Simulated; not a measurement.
**(NaCl)1(CaS)3 [001] superlattice, started as rocksalt type: phonon inputs changed**

Which inputs matter for the phonons of (NaCl)1(CaS)3 [001] superlattice, started as rocksalt type, and which break the run?

Calculated with an electronic-structure code; DFT LDA, scalar-relativistic, plane waves, PAW.

The structure was built from a prototype and need not be the compound's stable phase.

## 1. Starting point

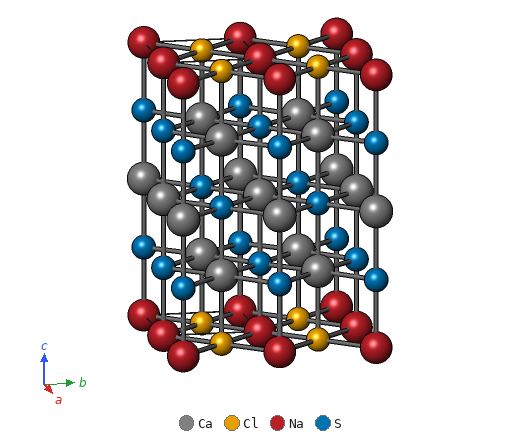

Start, viewed slightly off an axis; calcium grey, chlorine orange, sodium red, sulfur blue. 2×2×1 cells are drawn. Some periodic images of atoms are drawn too.

Coordinates:

```cif
data_structure
_symmetry_space_group_name_H-M 'P4/mmm'
_symmetry_Int_Tables_number 123
_cell_length_a 3.9194
_cell_length_b 3.9194
_cell_length_c 11.1126
_cell_angle_alpha 90.000
_cell_angle_beta 90.000
_cell_angle_gamma 90.000
_cell_volume 170.71
loop_
_atom_site_label
_atom_site_type_symbol
_atom_site_symmetry_multiplicity
_atom_site_Wyckoff_symbol
_atom_site_fract_x
_atom_site_fract_y
_atom_site_fract_z
_atom_site_occupancy
Ca1 Ca 2 h 0.50000 0.50000 0.25159 1
Ca2 Ca 1 b 0.00000 0.00000 0.50000 1
Cl1 Cl 1 c 0.50000 0.50000 0.00000 1
Na1 Na 1 a 0.00000 0.00000 0.00000 1
S1 S 2 g 0.00000 0.00000 0.24879 1
S2 S 1 d 0.50000 0.50000 0.50000 1
```

## 2. Linear response at the zone centre

The cell comes from relaxations at this level that are not shown. The zone centre is the only wavevector solved here; it holds the modes that light can see, as far as symmetry allows. The response to a homogeneous field gives the Born charges and the dielectric tensor, and its change with displacement the Raman tensors.

input.yaml reads:

```yaml
crystal:
  lattice:
    - [2.7714211837, 2.7714211837, 0.0]
    - [-2.7714211837, 2.7714211837, 0.0]
    - [0.0, 0.0, 11.1126320627]
  atoms:
    - { symbol: Ca, position: [0.5, 0.5, 0.2515883554] }
    - { symbol: Ca, position: [0.0, 0.0, 0.5] }
    - { symbol: Ca, position: [0.5, 0.5, 0.7484116446] }
    - { symbol: Cl, position: [0.5, 0.5, 0.0] }
    - { symbol: Na, position: [0.0, 0.0, 0.0] }
    - { symbol: S, position: [0.0, 0.0, 0.2487923052] }
    - { symbol: S, position: [0.5, 0.5, 0.5] }
    - { symbol: S, position: [0.0, 0.0, 0.7512076948] }
kpoints:
  mp_grid: { grid: [8, 8, 2] }
hamiltonian:
  xc: lda
scf:
  occupations: { method: fixed }
output:
  eigenvalues: true
phonons:
  method: dfpt
  dielectric: true
  rigid_motions: translations
  raman: true
```

On the command line:

```console
$ dft run input.yaml --threads 8 --pin off --max-ram 14336MiB --backend cpu --events-out ev --progress --plain --runs-dir out
```

Numbers of over 12 decimals in the logs are rounded to 6 here.

Log:

```text
Engine: dft, aarch64-unknown-linux-gnu
Pseudopotentials: kind: paw
Pseudopotential: Ca, paw, valence charge 10, recommended cutoff 420 eV (normal), Ca.paw
Pseudopotential: Cl, paw, valence charge 7, recommended cutoff 420 eV (normal), Cl.paw
Pseudopotential: Na, paw, valence charge 9, recommended cutoff 420 eV (normal), Na.paw
Pseudopotential: S, paw, valence charge 6, recommended cutoff 420 eV (normal), S.paw
Functional definition: SPW92
  exchange = slater_x
  correlation = pw_c
Crystal: 8 atoms, lattice volume = 170.707 Å³
Basis set: ecut = 420 eV, 3341 PW (Γ), exchange–correlation on 54×54×150 points (8 copies of the dense FFT grid, shifted against one another)
Bands: 40, of which v1, the nominal top of the filled ones, is band 32 counted from 1 (31 counted from 0)
Symmetry: 16 space group operations
k-points: 42 of 128 (irreducible under 2 space group operations, time reversal used)
Non-local potential: Ca, projectors of the file, l = 0: 3, l = 1: 2, l = 2: 2
Non-local potential: Cl, projectors of the file, l = 0: 2, l = 1: 2, l = 2: 2
Non-local potential: Na, projectors of the file, l = 0: 3, l = 1: 2, l = 2: 1
Non-local potential: S, projectors of the file, l = 0: 2, l = 1: 2, l = 2: 2
PAW form: soft (Blöchl's): semilocal exchange-correlation on the pseudo side does not see the compensation charge
PAW frozen core: Ca, regenerated for the run's functional, and the local potential with it (the file was generated under x = pbe(κ = 0.804, μ = 0.219515), c = pbe(β = 0.066725))
PAW frozen core: Cl, regenerated for the run's functional, and the local potential with it (the file was generated under x = pbe(κ = 0.804, μ = 0.219515), c = pbe(β = 0.066725))
PAW frozen core: Na, regenerated for the run's functional, and the local potential with it (the file was generated under x = pbe(κ = 0.804, μ = 0.219515), c = pbe(β = 0.066725))
PAW frozen core: S, regenerated for the run's functional, and the local potential with it (the file was generated under x = pbe(κ = 0.804, μ = 0.219515), c = pbe(β = 0.066725))
PAW one-centre angular grid: Ca, 110 points (default); XC on 64 Gauss nodes
PAW one-centre angular grid: Cl, 110 points (default); XC on 64 Gauss nodes
PAW one-centre angular grid: Na, 110 points (default); XC on 64 Gauss nodes
PAW one-centre angular grid: S, 110 points (default); XC on 64 Gauss nodes
Initial density: superposition of atomic densities (neutral atoms: chi_scale 0, normalization atom), corrected by the library's trained network
Initial wavefunctions: pseudopotential atomic-orbital guess
Functional: x = slater, c = lda
SCF iter   1: F=—  HF=-10454.260063 eV  |F-HF|=—  |Δ(HF+E_count)|=         —  Δρ=6.58e-3  dr2=6.94e-2  ethr=1.77e-3  ⟨swp⟩=5.3  Hψ=6736  notcnv=0  defer=232
preconditioner: auto → Resta (q_TF=auto, 2.317 Å⁻¹)  ε∞=4.0  [insulator: Δε(μ)=2.135 eV  Ē_g=9.360 eV  n_scr=32 (ndim 8)  ℏωp=16.1 eV  f_vac=0.000  ε∞_Penn≈4.0]
SCF iter   2: F=—  HF=-10454.240015 eV  |F-HF|=—  |Δ(HF+E_count)|=   2.00e-2  Δρ=3.27e-3  dr2=1.55e-2  ethr=1.08e-4  ⟨swp⟩=2.2  Hψ=3272  notcnv=0  defer=252
SCF iter   3: F=—  HF=-10454.235915 eV  |F-HF|=—  |Δ(HF+E_count)|=   4.10e-3  Δρ=6.68e-4  dr2=5.33e-4  ethr=2.41e-5  ⟨swp⟩=2.0  Hψ=2137  notcnv=0  defer=252
SCF iter   4: F=—  HF=-10454.235875 eV  |F-HF|=—  |Δ(HF+E_count)|=   4.07e-5  Δρ=1.10e-4  dr2=1.98e-5  ethr=8.33e-7  ⟨swp⟩=2.1  Hψ=1937  notcnv=0  defer=248
SCF iter   5: F=—  HF=-10454.235882 eV  |F-HF|=—  |Δ(HF+E_count)|=   7.05e-6  Δρ=3.70e-5  dr2=1.52e-6  ethr=3.09e-8  ⟨swp⟩=2.0  Hψ=2891  notcnv=0  defer=212
SCF iter   6: F=—  HF=-10454.235878 eV  |F-HF|=—  |Δ(HF+E_count)|=   3.97e-6  Δρ=6.25e-6  dr2=7.67e-8  ethr=2.38e-9  ⟨swp⟩=2.0  Hψ=2094  notcnv=0  defer=200
SCF iter   7: F=—  HF=-10454.235878 eV  |F-HF|=—  |Δ(HF+E_count)|=   3.89e-8  Δρ=1.51e-6  dr2=5.34e-9  ethr=1.20e-10  ⟨swp⟩=2.0  Hψ=2059  notcnv=0  defer=201
SCF iter   8: F=—  HF=-10454.235878 eV  |F-HF|=—  |Δ(HF+E_count)|=  7.64e-11  Δρ=4.08e-7  dr2=4.30e-10  ethr=8.34e-12  ⟨swp⟩=2.0  Hψ=2747  notcnv=0  defer=201
SCF iter   9: F=-10454.235878 eV  HF=-10454.235878 eV  |F-HF|=7.28e-12  |Δ(HF+E_count)|=  7.28e-12  Δρ=7.32e-8  dr2=1.33e-11  ethr=1.00e-12  ⟨swp⟩=19.5  Hψ=13091  notcnv=0
SCF 1 converged in 9 iterations: F = -10454.235878 eV  dr2 = 1.33e-11
  greatest PAW one-centre occupation: 0.999 electrons in one spin orbital (limit 2), on the Na atom at site 4 (counted from 0), in its partial waves of l = 0
DFPT response loops at Γ: preconditioner auto → Resta (q_TF=auto, 2.317 Å⁻¹)  ε∞=5.2 (no band partly filled); β = 1.00, the filter's whole step (`scf.mixing.beta` (0.50) is not read by the response loops at its default; to damp them type it under 1.00, their step now; it binds the ground state too); Broyden in place of MSR1
── the response to a field inside a basis, on 10×10×6 k-points: an SCF that follows is theirs, and a resumed run solves both again ──
Bands: 33, of which v1, the nominal top of the filled ones, is band 32 counted from 1 (31 counted from 0)
k-points: 45
Initial density: handed on by an earlier stage of this run
Initial wavefunctions: pseudopotential atomic-orbital guess (no wavefunctions were taken with the density)
Eigensolver: Dense (45 Hₖ)
SCF iter   1: F=—  HF=-10454.154611 eV  |F-HF|=—  |Δ(HF+E_count)|=         —  Δρ=3.15e-4  dr2=3.94e-5  ethr=1.00e-1
preconditioner: auto → Resta (q_TF=auto, 2.317 Å⁻¹)  ε∞=3.2  [insulator: Δε(μ)=2.378 eV  Ē_g=13.491 eV  n_scr=32 (ndim 8)  ℏωp=20.1 eV  f_vac=0.000  ε∞_Penn≈3.2]
SCF iter   2: F=—  HF=-10454.154621 eV  |F-HF|=—  |Δ(HF+E_count)|=   1.07e-5  Δρ=1.66e-4  dr2=1.18e-5  ethr=6.15e-8
SCF iter   3: F=—  HF=-10454.154626 eV  |F-HF|=—  |Δ(HF+E_count)|=   4.71e-6  Δρ=1.06e-5  dr2=1.50e-7  ethr=1.85e-8
SCF iter   4: F=—  HF=-10454.154626 eV  |F-HF|=—  |Δ(HF+E_count)|=   1.49e-8  Δρ=3.13e-6  dr2=1.16e-8  ethr=2.35e-10
SCF iter   5: F=—  HF=-10454.154626 eV  |F-HF|=—  |Δ(HF+E_count)|=   2.33e-9  Δρ=5.81e-7  dr2=8.53e-10  ethr=1.82e-11
SCF iter   6: F=-10454.154626 eV  HF=-10454.154626 eV  |F-HF|=9.09e-12  |Δ(HF+E_count)|=  7.64e-11  Δρ=1.25e-7  dr2=3.39e-11  ethr=1.33e-12
SCF 1 converged in 6 iterations: F = -10454.154626 eV  dr2 = 3.39e-11
DFPT response loops at Γ: preconditioner auto → Resta (q_TF=auto, 2.317 Å⁻¹)  ε∞=5.0 (no band partly filled); β = 1.00, the filter's whole step (`scf.mixing.beta` (0.50) is not read by the response loops at its default; to damp them type it under 1.00, their step now; it binds the ground state too); Broyden in place of MSR1
DFPT response loops at Γ: mixed as the last ones told, above
[...]
0.000000     4.766843     0.000000
        0.000000     0.000000     4.295472
  ε⁰ (static dielectric tensor: ions relaxed, cell fixed):
       10.132019    -0.000000     0.000000
       -0.000000    10.132019    -0.000000
        0.000000    -0.000000     9.108697
  ε⁰ − ε∞ (ionic part):
        5.365176    -0.000000     0.000000
       -0.000000     5.365176    -0.000000
        0.000000    -0.000000     4.813225
  softest optical mode at Γ: 79.06 cm⁻¹; the repairs (sum rule, projections) moved no ω² at Γ by more than (2.14 cm⁻¹)²
  Born effective charges Z* (e; rows j = field, columns β = displacement):
    site 0:
         2.43202   -0.00000   -0.00000
        -0.00000    2.43202    0.00000
        -0.00000   -0.00000    2.16842
    site 1:
         2.34163    0.00000    0.00000
        -0.00000    2.34163    0.00000
         0.00000    0.00000    1.85108
    site 2:
         2.43202    0.00000    0.00000
        -0.00000    2.43202   -0.00000
         0.00000    0.00000    2.16842
    site 3:
        -1.04671   -0.00000    0.00000
         0.00000   -1.04671    0.00000
         0.00000    0.00000   -2.03537
    site 4:
         1.03480   -0.00000    0.00000
        -0.00000    1.03480    0.00000
         0.00000    0.00000    1.37314
    site 5:
        -2.44387   -0.00000   -0.00000
         0.00000   -2.44387    0.00000
         0.00000   -0.00000   -1.81167
    site 6:
        -2.30601    0.00000    0.00000
         0.00000   -2.30601    0.00000
         0.00000    0.00000   -1.90234
    site 7:
        -2.44387    0.00000    0.00000
         0.00000   -2.44387    0.00000
         0.00000    0.00000   -1.81167
  Z* charge neutrality: 1.436e-2 e pre-enforcement
  solved inside a basis spanned on kpoints, on 10×10×6 k-points transformed towards the longest dipole: ε∞ is read to err by 1.9e-2, Z* by 2.0e-2 e (field_mesh: kpoints solves on kpoints); Z* is corrected for what the basis lacks
  Raman tensors (in the event stream and the table raman_tensors.tsv): an entry may err by 6.2e-2 Å², one of the second-order susceptibility by 6.0e-19 pm/V (basis, points and sum rule); their sum over the sites missed zero by 1.110e-16 Å² ahead of its enforcement
  optical modes at Γ without the LO–TO term, one row a degenerate level:
      ω (cm⁻¹)  modes    IR ((D/Å)²/amu)  static Raman (Å⁴/amu)  depolarisation
         79.06      2             0.0083                 0.0000               —
         81.08      2             0.0000                 0.0048           0.750
        114.31      2             0.0005                 0.0000               —
        171.34      1             0.1124                 0.0000               —
        177.66      1             0.0000                 6.6504           0.006
        179.06      2             4.7388                 0.0000               —
        180.50      1             1.0022                 0.0000               —
        215.20      1            13.2683                 0.0000               —
        247.33      2            40.5196                 0.0000               —
        248.84      2             0.0000                 0.1455           0.750
        252.24      1             0.6924                 0.0000               —
        255.46      2             3.0849                 0.0000               —
        270.42      1             0.0000                 5.0580           0.084
        281.74      1             4.2268                 0.0000               —
  optical modes at Γ + LO–TO along q̂ = [1.0000, 0.0000, 0.0000]:
      ω (cm⁻¹)  modes    IR ((D/Å)²/amu)  static Raman (Å⁴/amu)  depolarisation
         79.06      1             0.0042                 0.0000               —
         79.09      1             0.0008                 0.0000               —
         81.08      2             0.0000                 0.0048           0.750
        114.31      1             0.0003                 0.0000               —
        114.31      1             0.0000                 0.0000               —
        171.34      1             0.1124                 0.0000               —
        177.66      1             0.0000                 6.6504           0.006
        179.06      1             2.3694                 0.0000               —
        180.50      1             1.0022                 0.0000               —
        184.59      1             0.2366                 0.0000               —
        215.20      1            13.2683                 0.0000               —
        247.33      1            20.2598                 0.0000               —
        248.84      2             0.0000                 0.1455           0.750
        252.24      1             0.6924                 0.0000               —
        254.86      1             0.0081                 0.0000               —
        255.46      1             1.5424                 0.0000               —
        270.42      1             0.0000                 5.0580           0.084
        281.74      1             4.2268                 0.0000               —
        350.47      1            23.9306                 0.0000               —
  optical modes at Γ + LO–TO along q̂ = [0.0000, 1.0000, 0.0000]:
      ω (cm⁻¹)  modes    IR ((D/Å)²/amu)  static Raman (Å⁴/amu)  depolarisation
         79.06      1             0.0042                 0.0000               —
         79.09      1             0.0008                 0.0000               —
         81.08      2             0.0000                 0.0048           0.750
        114.31      1             0.0003                 0.0000               —
        114.31      1             0.0000                 0.0000               —
        171.34      1             0.1124                 0.0000               —
        177.66      1             0.0000                 6.6504           0.006
        179.06      1             2.3694                 0.0000               —
        180.50      1             1.0022                 0.0000               —
        184.59      1             0.2366                 0.0000               —
        215.20      1            13.2683                 0.0000               —
        247.33      1            20.2598                 0.0000               —
        248.84      2             0.0000                 0.1455           0.750
        252.24      1             0.6924                 0.0000               —
        254.86      1             0.0081                 0.0000               —
        255.46      1             1.5424                 0.0000               —
        270.42      1             0.0000                 5.0580           0.084
        281.74      1             4.2268                 0.0000               —
        350.47      1            23.9306                 0.0000               —
  optical modes at Γ + LO–TO along q̂ = [0.0000, 0.0000, 1.0000]:
      ω (cm⁻¹)  modes    IR ((D/Å)²/amu)  static Raman (Å⁴/amu)  depolarisation
         79.06      2             0.0083                 0.0000               —
         81.08      2             0.0000                 0.0048           0.750
        114.31      2             0.0005                 0.0000               —
        171.55      1             0.0055                 0.0000               —
        177.66      1             0.0000                 6.6504           0.006
        179.06      2             4.7388                 0.0000               —
        182.41      1             0.0543                 0.0000               —
        247.33      2            40.5196                 0.0000               —
        248.04      1             0.5164                 0.0000               —
        248.84      2             0.0000                 0.1455           0.750
        255.46      2             3.0849                 0.0000               —
        262.53      1             1.3119                 0.0000               —
        270.42      1             0.0000                 5.0580           0.084
        338.00      1            17.4141                 0.0000               —
[key lines of the parts left out:]
SCF converged after 9 iterations
Free energy (F): -10454.235878 eV
Fermi energy:    5.734669 eV
```

Elapsed: 4.6 min, on 8 threads of Arm Neoverse V2, shared host; peak memory 3.1 GiB; 34 min of CPU time.

The column dr2 measures how far the density is from self-consistency, as an energy; F and HF (Harris–Foulkes) agree once it is small.

Numbers from this step:

```
gap on the k-mesh                                       : 2.218 eV
volume per atom                                         : 21.34 Å³
sum-rule residual before enforcement                    : 6.47e-5 eV/Å²
miss of the charge sum rule                             : 0.01436 e
estimated error of the dielectric tensor                : 0.01900
estimated error of the Born charges                     : 0.01985 e
point group                                             : 4/mmm
highest optical mode at the zone centre (no LO-TO term) : 281.7 cm⁻¹
lowest optical zone-centre mode                         : 79.06 cm⁻¹
mean high-frequency dielectric constant                 : 4.610
largest Born charge (third of the trace)                : 2.344 e
mean static dielectric constant                         : 9.791
top of the zone-centre spectrum with the field          : 350.5 cm⁻¹
```

Without the LO-TO term. Patterns of degenerate modes are one choice out of their space. Modes at Γ, with each element's share of the kinetic energy:

| mode | frequency (cm⁻¹) | symmetry | Ca % | Cl % | Na % | S % |
| --- | --- | --- | --- | --- | --- | --- |
| 1 | 0.0 | acoustic | 44 | 13 | 8 | 35 |
| 2 | 0.0 | acoustic | 44 | 13 | 8 | 35 |
| 3 | 0.0 | acoustic | 44 | 13 | 8 | 35 |
| 4 | 79.1 | Eu | 16 | 42 | 31 | 11 |
| 5 | 79.1 | Eu | 16 | 42 | 31 | 11 |
| 6 | 81.1 | Eg | 58 | 0 | 0 | 42 |
| 7 | 81.1 | Eg | 58 | 0 | 0 | 42 |
| 8 | 114.3 | Eu | 56 | 3 | 3 | 39 |
| 9 | 114.3 | Eu | 56 | 3 | 3 | 39 |
| 10 | 171.3 | A2u | 43 | 23 | 15 | 19 |
| 11 | 177.7 | A1g | 58 | 0 | 0 | 42 |
| 12 | 179.1 | Eu | 0 | 42 | 58 | 0 |
| 13 | 179.1 | Eu | 0 | 42 | 58 | 0 |
| 14 | 180.5 | A2u | 24 | 30 | 34 | 12 |
| 15 | 215.2 | A2u | 29 | 20 | 33 | 18 |
| 16 | 247.3 | Eu | 43 | 0 | 0 | 57 |
| 17 | 247.3 | Eu | 43 | 0 | 0 | 57 |
| 18 | 248.8 | Eg | 42 | 0 | 0 | 58 |
| 19 | 248.8 | Eg | 42 | 0 | 0 | 58 |
| 20 | 252.2 | A2u | 35 | 10 | 5 | 50 |
| 21 | 255.5 | Eu | 42 | 0 | 0 | 58 |
| 22 | 255.5 | Eu | 42 | 0 | 0 | 58 |
| 23 | 270.4 | A1g | 42 | 0 | 0 | 58 |
| 24 | 281.7 | A2u | 25 | 4 | 5 | 66 |

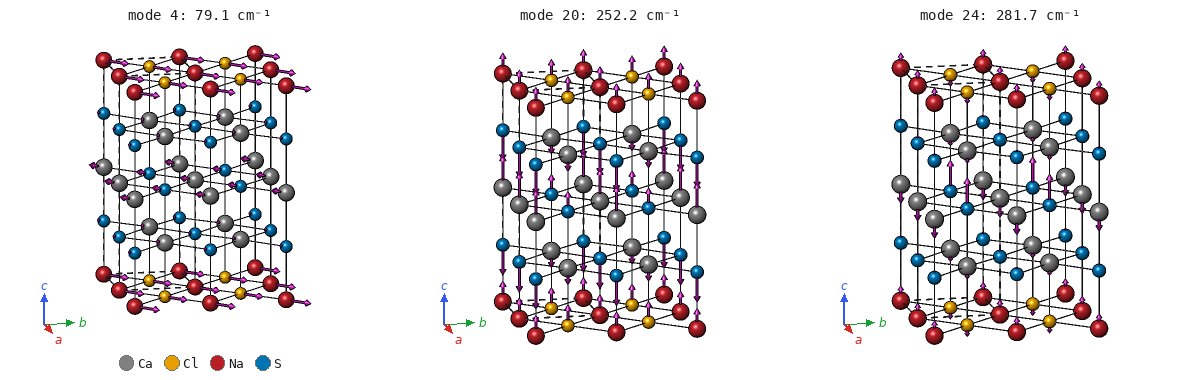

Displacement patterns of modes 4, 20 and 24 at Γ; arrows are exaggerated. 2×2×1 cells are drawn. Some periodic images of atoms are drawn too.

Before it was imposed, the acoustic sum rule was missed by 6.5e-5 eV/Å² and the charge sum rule by 0.014 e. Small misses are needed for a sound result but don't prove that mesh and cutoff are converged. The lowest optical mode is real, 79.1 cm⁻¹.

The log warns of the k mesh: “the force constants stand on the 8×8×2 k-mesh, whose period is 12.42 times the interband length at k = (0.0000, 0.0000, 0.0000), direct gap 2.218 eV, under 14: take them and everything formed from them as unconverged”.

## 3. Test: a path without a q mesh

The change under test: a path without a q mesh. Against the base run the input also has no field response, no Raman tensors and a cap on SCF iterations.

Edit input.yaml of step 2 so:

```diff
@@ -20,2 +20,3 @@
   occupations: { method: fixed }
+  max_iter: 50
 output:
@@ -24,4 +25,2 @@
   method: dfpt
-  dielectric: true
-  rigid_motions: translations
-  raman: true
+  qpath: { path: [[0, 0, 0], [0.5, 0, 0]], npoints: 10 }
```

Log:

```text
Error: invalid value for `phonons.qpath`: set with method: dfpt but no qmesh — the dispersion is interpolated from the force constants that qmesh's solves give; without qmesh the run has at most the zone centre's force constants, and it interpolates nothing from them; set qmesh ([4, 4, 4], say), the mesh of wave vectors that is solved, alongside qpath
```

Run time: 0.02 s. Hardware: 8 threads; peak memory 0.031 GiB.

The program refused the input before any cycle.

The program's message: “Error: invalid value for `phonons.qpath`: set with method: dfpt but no qmesh — the dispersion is interpolated from the force constants that qmesh's solves give; without qmesh the run has at most the z …”

The fault put into the input: a path without a q mesh.

(Part 1 of 2 ends here.)

[Logs are printed without paths, hosts, clocks, repeated set-up lines and the standing remarks that a program may print on its own settings, such as how far it seeks lower states.]

[Hosts, paths, dates, database ids (printed as entryN), source tags and the programs' standing remarks are cut or masked in the printed files.]
